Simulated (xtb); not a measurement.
## Frequency calculation of C₃H₉AlS₃

System: C₃H₉AlS₃ (Al(SMe)3).
Method: GFN1-xTB (xtb 6.7.1).

The geometry was optimised with GFN1-xTB.

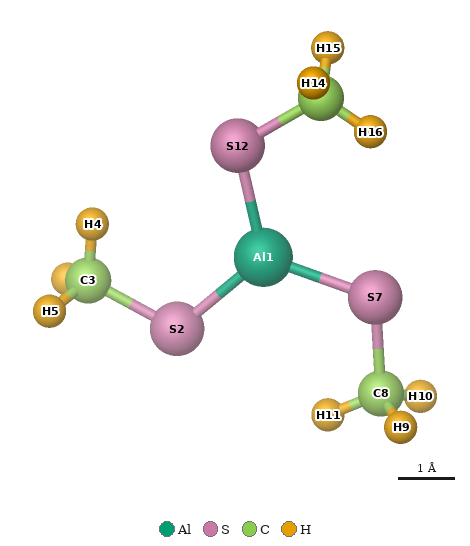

Figure 1. The structure as given in the input (ball-and-stick view, seen at a tilt; atoms are numbered from 1 in the order of the input). Sticks mark near contacts. Bond lengths as drawn: Al–S 2.15 Å, C–H 1.09 Å and C–S 1.83 Å.

Results in brief:

```tsv
quantity	value
outcome	converged
electrons treated	42
total energy	−23.702876 hartree
dispersion energy	−0.007570 hartree
basis functions	70
HOMO	−10.93 eV
LUMO	−6.35 eV
zero-point energy	0.115735 hartree
dipole moment	0.00 D
wavenumbers, lowest and highest	41i and 3094 cm⁻¹
hardware	1 thread of Intel Xeon @ 2.50GHz (Skylake/Cascade Lake), 189 GiB of memory available, shared host
wall time	4 s
peak memory	0.072 GiB
```

Notes:

Settings chosen away from the usual ones: method = gfn1-xtb; task = frequencies; x = {"hess_scc_accuracy": 30}; geo = {"prev": "A"}. These settings are looser than, or depart from, a standard set-up, so the numbers are not reference values for this system.

Input (geom.xyz):
```
16
start
Al     0.001373    -0.000316     0.000803
S      1.357163     0.872300    -1.428038
C      2.185720    -0.431802    -2.409359
H      1.883341    -1.434768    -2.112456
H      3.260523    -0.330813    -2.276825
H      1.941275    -0.282736    -3.458631
S     -1.140184     1.267773     1.316149
C     -0.761747     3.030606     1.001001
H     -0.354958     3.465471     1.911139
H     -1.688389     3.540181     0.746733
H     -0.047042     3.166883     0.190988
S     -0.215972    -2.140783     0.111966
C     -1.423912    -2.598656     1.408614
H     -0.912730    -3.182489     2.170691
H     -2.198459    -3.210559     0.951834
H     -1.886012    -1.730302     1.875402
```

File detailed.inp:
```
$hess
   sccacc=30
$end
```

Launched with:
```bash
xtb --hess --gfn 1 -I detailed.inp -c 0 -- geom.xyz > geom.out 2> xtb.err
```

The program's output:
```
* xtb version 6.7.1
   ID    Z sym.   atoms
    1   13 Al     1
    2   16 S      2, 7, 12
    3    6 C      3, 8, 13
    4    1 H      4-6, 9-11, 14-16

           -------------------------------------------------
          |                Calculation Setup                |
           -------------------------------------------------

          program call               : xtb --hess --gfn 1 -I detailed.inp -c 0 -- geom.xyz
          coordinate file            : geom.xyz
          omp threads                :                     1

           -------------------------------------------------
          |                 G F N 1 - x T B                 |
           -------------------------------------------------

      * Hamiltonian:
        H0-scaling (s, p, d)           1.850000    2.250000    2.000000
        zeta-weighting                 0.000000
      * Dispersion:
        s8                             2.400000
        a1                             0.630000
        a2                             5.000000
        s9                             0.000000
      * Repulsion:
        kExp                           1.500000
        rExp                           1.000000
      * Coulomb:
        alpha                          2.000000
        third order                    atomic
        anisotropic                    false
      * Halogen bond correction:
        rad-scale                      1.300000
        damping                        0.440000

          ...................................................
          :                      SETUP                      :
          :.................................................:
          :  # basis functions                  70          :
          :  # atomic orbitals                  66          :
          :  # shells                           36          :
          :  # electrons                        42          :
          :  # halogen bonds                     0          :
          :  max. iterations                   250          :
          :  Hamiltonian                  GFN1-xTB          :
          :  restarted?                      false          :
          :  GBSA solvation                  false          :
          :  PC potential                    false          :
          :  electronic temp.          300.0000000     K    :
          :  accuracy                    1.0000000          :
          :  -> integral cutoff          0.2500000E+02      :
          :  -> integral neglect         0.1000000E-07      :
          :  -> SCF convergence          0.1000000E-05 Eh   :
          :  -> wf. convergence          0.2000000E-04 e    :
          :  Broyden damping             0.4000000          :
          :  net charge                          0          :
          :  unpaired electrons                  0          :
          ...................................................

 iter      E             dE          RMSdq      gap      omega  full diag
   1    -23.8678240 -0.238678E+02  0.659E+00    4.40       0.0  T
   2    -23.8954521 -0.276281E-01  0.401E+00    4.63       1.0  T
   3    -23.8955893 -0.137161E-03  0.772E-01    4.52       1.0  T
   4    -23.8973805 -0.179122E-02  0.130E-01    4.58       1.0  T
   5    -23.8974738 -0.932225E-04  0.209E-02    4.57       1.2  T
   6    -23.8974772 -0.347548E-05  0.239E-03    4.58      10.4  T
   7    -23.8974773 -0.244433E-07  0.112E-03    4.58      22.4  T
   8    -23.8974773 -0.969095E-08  0.144E-04    4.58     173.9  T
   9    -23.8974773 -0.177657E-09  0.415E-05    4.58     602.4  T

   *** convergence criteria satisfied after 9 iterations ***

         #    Occupation            Energy/Eh            Energy/eV
      -------------------------------------------------------------
         1        2.0000           -0.8545554             -23.2536
       ...           ...                  ...                  ...
        15        2.0000           -0.4946394             -13.4598
        16        2.0000           -0.4738345             -12.8937
        17        2.0000           -0.4150331             -11.2936
        18        2.0000           -0.4095854             -11.1454
        19        2.0000           -0.4095737             -11.1451
        20        2.0000           -0.4014978             -10.9253
        21        2.0000           -0.4014865             -10.9250 (HOMO)
        22                         -0.2333041              -6.3485 (LUMO)
        23                         -0.2031905              -5.5291
        24                         -0.2031781              -5.5288
        25                         -0.1682803              -4.5791
        26                         -0.1134506              -3.0871
       ...                                ...                  ...
        66                          1.0789699              29.3603
      -------------------------------------------------------------
                  HL-Gap            0.1681823 Eh            4.5765 eV
             Fermi-level           -0.3173953 Eh           -8.6368 eV

 SCC (total)                   0 d,  0 h,  0 min,  0.055 sec
 SCC setup                      ...        0 min,  0.000 sec (  0.513%)
 Dispersion                     ...        0 min,  0.000 sec (  0.245%)
 classical contributions        ...        0 min,  0.000 sec (  0.101%)
 integral evaluation            ...        0 min,  0.009 sec ( 16.150%)
 iterations                     ...        0 min,  0.012 sec ( 21.205%)
 molecular gradient             ...        0 min,  0.033 sec ( 60.737%)
 printout                       ...        0 min,  0.001 sec (  1.003%)

         :::::::::::::::::::::::::::::::::::::::::::::::::::::
         ::                     SUMMARY                     ::
         :::::::::::::::::::::::::::::::::::::::::::::::::::::
         :: total energy             -23.702875870392 Eh    ::
         :: gradient norm              0.000038658660 Eh/a0 ::
         :: HOMO-LUMO gap              4.576474493027 eV    ::
         ::.................................................::
         :: SCC energy               -23.897477260292 Eh    ::
         :: -> electrostatic           0.012193148443 Eh    ::
         :: repulsion energy           0.202171165933 Eh    ::
         :: dispersion energy         -0.007569776033 Eh    ::
         :: halogen bond corr.         0.000000000000 Eh    ::
         :: add. restraining           0.000000000000 Eh    ::
         :: total charge              -0.000000000000 e     ::
         :::::::::::::::::::::::::::::::::::::::::::::::::::::

           -------------------------------------------------
          |                Numerical Hessian                |
           -------------------------------------------------
step length          :   0.00500
SCC accuracy         :  30.00000
Hessian scale factor :   1.00000
frozen atoms in %    :   0.00000    0
RMS gradient         :   0.00004
estimated CPU  time      0.05 min

writing file <hessian>.

 projected vibrational frequencies (cm⁻¹)
eigval :       -0.00    -0.00    -0.00    -0.00     0.00     0.00
eigval :      -41.42   -38.29   -37.93    49.78    64.53    64.82
eigval :       70.69    70.73   107.98   126.90   192.28   192.91
eigval :      343.33   569.15   569.34   754.34   758.68   758.77
eigval :      945.32   947.52   947.78   965.14   965.17   965.85
eigval :     1326.79  1326.90  1327.17  1454.12  1454.21  1454.23
eigval :     1463.81  1463.87  1463.88  3037.56  3037.62  3037.67
eigval :     3080.60  3080.81  3080.85  3093.49  3093.52  3093.56
           -------------------------------------------------
          |                Property Printout                |
           -------------------------------------------------

    * Orbital Energies and Occupations

         #    Occupation            Energy/Eh            Energy/eV
      -------------------------------------------------------------
         1        2.0000           -0.8545553             -23.2536
       ...           ...                  ...                  ...
         9        2.0000           -0.5324569             -14.4889
        10        2.0000           -0.5300685             -14.4239
        11        2.0000           -0.5300601             -14.4237
        12        2.0000           -0.5299830             -14.4216
        13        2.0000           -0.5063589             -13.7787
        14        2.0000           -0.4946432             -13.4599
        15        2.0000           -0.4946395             -13.4598
        16        2.0000           -0.4738344             -12.8937
        17        2.0000           -0.4150330             -11.2936
        18        2.0000           -0.4095853             -11.1454
        19        2.0000           -0.4095735             -11.1451
        20        2.0000           -0.4014977             -10.9253
        21        2.0000           -0.4014863             -10.9250 (HOMO)
        22                         -0.2333039              -6.3485 (LUMO)
        23                         -0.2031906              -5.5291
        24                         -0.2031781              -5.5288
        25                         -0.1682804              -4.5791
        26                         -0.1134507              -3.0871
        27                         -0.1060674              -2.8862
        28                         -0.1060628              -2.8861
        29                         -0.0746639              -2.0317
        30                         -0.0724584              -1.9717
        31                         -0.0724183              -1.9706
        32                         -0.0619970              -1.6870
       ...                                ...                  ...
        66                          1.0789702              29.3603
      -------------------------------------------------------------
                  HL-Gap            0.1681823 Eh            4.5765 eV
             Fermi-level           -0.3173951 Eh           -8.6368 eV

  Mulliken/CM5 charges         n(s)   n(p)   n(d)
     1Al    0.25449  0.17963   1.146  0.992  0.607
     2S    -0.17737 -0.18041   1.869  4.316 -0.008
     3C    -0.00723 -0.13927   1.007  3.000  0.000
     4H     0.03956  0.09374   0.960  0.000  0.000
     5H     0.03012  0.08305   0.970  0.000  0.000
     6H     0.03008  0.08300   0.970  0.000  0.000
     7S    -0.17739 -0.18043   1.869  4.316 -0.008
     8C    -0.00722 -0.13927   1.007  3.000  0.000
     9H     0.03007  0.08299   0.970  0.000  0.000
    10H     0.03013  0.08306   0.970  0.000  0.000
    11H     0.03955  0.09374   0.960  0.000  0.000
    12S    -0.17735 -0.18039   1.869  4.316 -0.008
    13C    -0.00722 -0.13926   1.007  3.000  0.000
    14H     0.03003  0.08294   0.970  0.000  0.000
    15H     0.03020  0.08314   0.970  0.000  0.000
    16H     0.03955  0.09373   0.960  0.000  0.000

Wiberg/Mayer (AO) data.
largest (>0.10) Wiberg bond orders for each atom

 ---------------------------------------------------------------------------
     #   Z sym  total        # sym  WBO       # sym  WBO       # sym  WBO
 ---------------------------------------------------------------------------
     1  13 Al   3.723 --     7 S    1.174     2 S    1.174    12 S    1.174
     2  16 S    2.339 --     1 Al   1.174     3 C    0.957
     3   6 C    3.984 --     6 H    0.992     5 H    0.992     4 H    0.980
                             2 S    0.957
     4   1 H    1.002 --     3 C    0.980
     5   1 H    1.014 --     3 C    0.992
     6   1 H    1.014 --     3 C    0.992
     7  16 S    2.339 --     1 Al   1.174     8 C    0.957
     8   6 C    3.984 --     9 H    0.992    10 H    0.992    11 H    0.980
                             7 S    0.957
     9   1 H    1.014 --     8 C    0.992
    10   1 H    1.014 --     8 C    0.992
    11   1 H    1.002 --     8 C    0.980
    12  16 S    2.339 --     1 Al   1.174    13 C    0.957
    13   6 C    3.984 --    14 H    0.993    15 H    0.992    16 H    0.980
                            12 S    0.957
    14   1 H    1.014 --    13 C    0.993
    15   1 H    1.014 --    13 C    0.992
    16   1 H    1.002 --    13 C    0.980
Refinement of some symmetry elements was terminated before convergence was reached.
Some symmetry elements may remain unidentified.
Molecule has no symmetry elements
It seems to be the C1 point group
 ---------------------------------------------------------------------------

Topologies differ in total number of bonds
Writing topology from bond orders to xtbtopo.mol

 dipole moment from electron density (au)
     X       Y       Z
   0.0001  -0.0003   0.0001  total (Debye):    0.001

           -------------------------------------------------
          |               Frequency Printout                |
           -------------------------------------------------
 projected vibrational frequencies (cm⁻¹)
eigval :       -0.00    -0.00    -0.00    -0.00     0.00     0.00
eigval :      -41.42   -38.29   -37.93    49.78    64.53    64.82
eigval :       70.69    70.73   107.98   126.90   192.28   192.91
eigval :      343.33   569.15   569.34   754.34   758.68   758.77
eigval :      945.32   947.52   947.78   965.14   965.17   965.85
eigval :     1326.79  1326.90  1327.17  1454.12  1454.21  1454.23
eigval :     1463.81  1463.87  1463.88  3037.56  3037.62  3037.67
eigval :     3080.60  3080.81  3080.85  3093.49  3093.52  3093.56
 reduced masses (amu)
   1: 20.15   2: 24.66   3: 21.20   4: 24.38   5: 23.61   6: 21.40   7:  1.31   8:  1.81
   9:  1.83  10: 14.63  11: 15.10  12: 15.07  13: 19.94  14: 19.92  15: 14.44  16: 27.32
  17: 23.54  18: 23.48  19: 30.53  20: 27.33  21: 27.34  22: 17.44  23: 17.99  24: 17.99
  25:  3.21  26:  3.38  27:  3.37  28:  2.94  29:  2.94  30:  2.92  31:  2.69  32:  2.69
  33:  2.69  34:  1.60  35:  1.59  36:  1.59  37:  1.63  38:  1.63  39:  1.63  40:  1.30
  41:  1.30  42:  1.30  43:  1.96  44:  1.96  45:  1.96  46:  2.03  47:  2.03  48:  2.03
 IR intensities (km·mol⁻¹)
   1:  0.03   2:  0.06   3:  0.09   4:  0.06   5:  0.11   6:  0.02   7:  0.07   8:  0.00
   9:  0.00  10:  8.55  11:  1.33  12:  0.75  13:  0.00  14:  0.00  15:  0.04  16: 33.07
  17: 16.67  18: 15.67  19:  0.01  20:226.55  21:224.55  22:  0.01  23:  5.29  24:  5.10
  25:  0.29  26: 15.29  27: 11.90  28:  0.03  29:  0.11  30: 33.76  31:  0.25  32:  0.24
  33:  0.09  34: 27.06  35:  0.39  36:  0.32  37:  4.81  38:  3.86  39:  8.59  40: 33.01
  41: 33.09  42:  4.53  43:  0.34  44: 20.88  45: 21.95  46: 20.67  47: 13.88  48:  4.43
 Raman intensities (Ä⁴*amu⁻¹)
   1:  0.00   2:  0.00   3:  0.00   4:  0.00   5:  0.00   6:  0.00   7:  0.00   8:  0.00
   9:  0.00  10:  0.00  11:  0.00  12:  0.00  13:  0.00  14:  0.00  15:  0.00  16:  0.00
  17:  0.00  18:  0.00  19:  0.00  20:  0.00  21:  0.00  22:  0.00  23:  0.00  24:  0.00
  25:  0.00  26:  0.00  27:  0.00  28:  0.00  29:  0.00  30:  0.00  31:  0.00  32:  0.00
  33:  0.00  34:  0.00  35:  0.00  36:  0.00  37:  0.00  38:  0.00  39:  0.00  40:  0.00
  41:  0.00  42:  0.00  43:  0.00  44:  0.00  45:  0.00  46:  0.00  47:  0.00  48:  0.00
 output can be read by thermo (or use thermo option).
 writing <g98.out> molden fake output.
 recommended (thermochemical) frequency scaling factor: 1.0
           -------------------------------------------------
          |             Thermodynamic Functions             |
           -------------------------------------------------

c1  symmetry found (for desy threshold:  0.10E+00) used in thermo

          ...................................................
          :                      SETUP                      :
          :.................................................:
          :  # frequencies                          39      :
          :  # imaginary freq.                       3      :
          :  linear?                             false      :
          :  only rotor calc.                    false      :
          :  symmetry                               c1      :
          :  rotational number                       1      :
          :  scaling factor                  1.0000000      :
          :  rotor cutoff                   50.0000000 cm⁻¹ :
          :  imag. cutoff                  -20.0000000 cm⁻¹ :
          :.................................................:

    mode    ω/cm⁻¹     T·S(HO)/kcal·mol⁻¹    T·S(FR)/kcal·mol⁻¹   T·S(vib)
   ------------------------------------------------------------------------
       1     49.78    -1.43887 ( 49.57%)    -1.05768 ( 50.43%)    -1.24662
       2     64.53    -1.28606 ( 73.51%)    -0.98083 ( 26.49%)    -1.20521
       3     64.82    -1.28349 ( 73.85%)    -0.97954 ( 26.15%)    -1.20401
       4     70.69    -1.23253 ( 79.99%)    -0.95384 ( 20.01%)    -1.17675
       5     70.73    -1.23222 ( 80.02%)    -0.95368 ( 19.98%)    -1.17657
       6    107.98    -0.98536 ( 95.60%)    -0.82840 (  4.40%)    -0.97846
       7    126.90    -0.89222 ( 97.65%)    -0.78058 (  2.35%)    -0.88959
       8    192.28    -0.65764 ( 99.54%)    -0.65749 (  0.46%)    -0.65764
       9    192.91    -0.65585 ( 99.55%)    -0.65653 (  0.45%)    -0.65585
   ------------------------------------------------------------------------

   temp. (K)  partition function   enthalpy   heat capacity  entropy
                                   cal/mol     cal/K/mol   cal/K/mol   J/K/mol
 298.15  VIB  0.187E+05             4959.691     25.403     34.597
         ROT  0.114E+07              888.752      2.981     30.697
         INT  0.214E+11             5848.443     28.384     65.294
         TR   0.211E+28             1481.254      4.968     41.251
         TOT                        7329.6973    33.3519   106.5450   445.7842

       T/K    H(0)-H(T)+PV         H(T)/Eh          T*S/Eh         G(T)/Eh
   ------------------------------------------------------------------------
    298.15    0.116806E-01    0.127415E+00    0.506230E-01    0.767923E-01
   ------------------------------------------------------------------------

         :::::::::::::::::::::::::::::::::::::::::::::::::::::
         ::                  THERMODYNAMIC                  ::
         :::::::::::::::::::::::::::::::::::::::::::::::::::::
         :: total free energy         -23.626083540214 Eh   ::
         ::.................................................::
         :: total energy              -23.702875870399 Eh   ::
         :: zero point energy           0.115734673107 Eh   ::
         :: G(RRHO) w/o ZPVE           -0.038942342922 Eh   ::
         :: G(RRHO) contrib.            0.076792330185 Eh   ::
         :::::::::::::::::::::::::::::::::::::::::::::::::::::
imag cut-off (cm-1) :    5.00
 found            3  significant imaginary frequencies
 writing imag mode distorted coords to xtbhess.xyz
 for further optimization.

           -------------------------------------------------
          | TOTAL ENERGY              -23.702875870399 Eh   |
          | TOTAL ENTHALPY            -23.575460581107 Eh   |
          | TOTAL FREE ENERGY         -23.626083540214 Eh   |
          | GRADIENT NORM               0.000038710011 Eh/α |
          | HOMO-LUMO GAP               4.576474623539 eV   |
           -------------------------------------------------

------------------------------------------------------------------------
------------------------------------------------------------------------
 total:
 *  cpu-time:     0 d,  0 h,  0 min,  3.908 sec
 * ratio c/w:     0.997 speedup
 SCF:
 *  cpu-time:     0 d,  0 h,  0 min,  0.055 sec
 * ratio c/w:     0.997 speedup
 analytical hessian:
 *  cpu-time:     0 d,  0 h,  0 min,  3.820 sec
 * ratio c/w:     0.997 speedup
```

Standard error:
```
normal termination of xtb
```

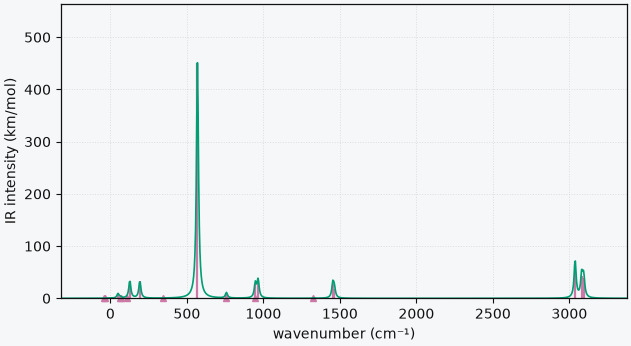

Figure 2. Harmonic infrared spectrum, unscaled: sticks (degenerate modes added up, dark ones marked on the axis) with a Lorentzian envelope of 16 cm⁻¹ full width, scaled to the tallest stick; imaginary modes are drawn at negative wavenumbers. 42 modes from 41i to 3094 cm⁻¹, 3 imaginary beyond 8i (41i, 38i, 38i cm⁻¹): not a minimum. The strongest line is at 569 cm⁻¹ (451 km/mol).
